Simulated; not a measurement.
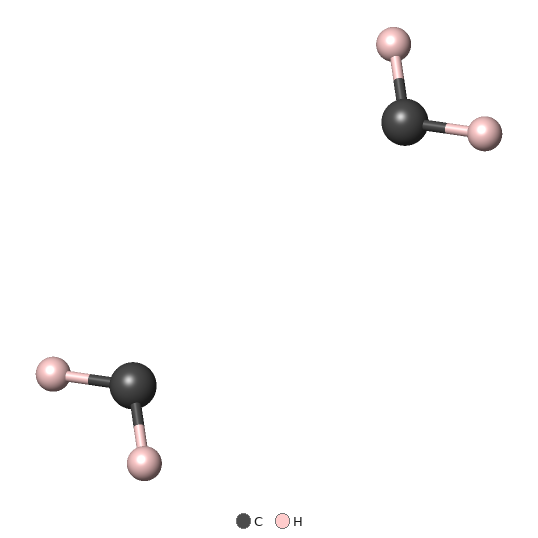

Source: calculation with the program.

A ball-and-stick model of a molecule.

Geometry: a fixed input geometry, not necessarily a minimum.

Q: Give the formula.

A: C₂H₄, 6 atoms: 2 carbon and 4 hydrogen. Judged by distances it falls into 2 fragments: CH2, CH2.

Q: Count the bonded pairs by element.

A: 4 C–H. Sticks follow a distance rule.
